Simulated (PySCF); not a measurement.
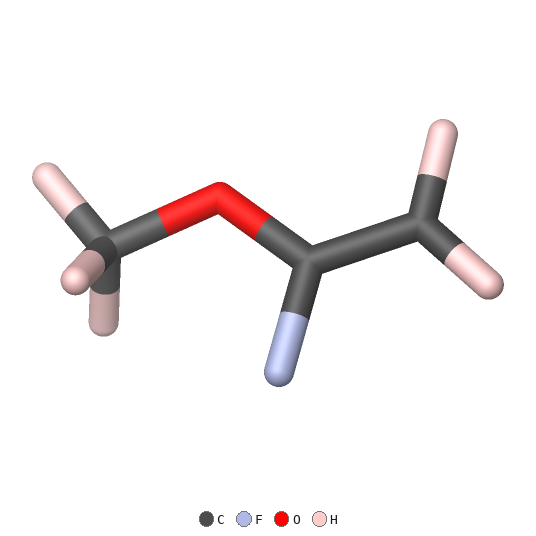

The geometry was computed by an optimisation with PBE0-D3(BJ)/def2-SVP. No frequency run is at hand to confirm it as a minimum. Properties computed with PBE0-D3(BJ)/def2-SVP, gas phase (PySCF 2.14.0).

Predict the main results.

The species is C3H5FO (`C=C(F)OC`).
- rotational constants: 10.271, 4.384, 3.134 GHz

Cost: the PBE0-D3(BJ)/def2-SVP geometry optimisation behind this (10 atoms in its input) took 24 s of wall time on one thread of Arm Neoverse V2, with a peak memory of 0.39 GiB. The host was shared with other jobs.
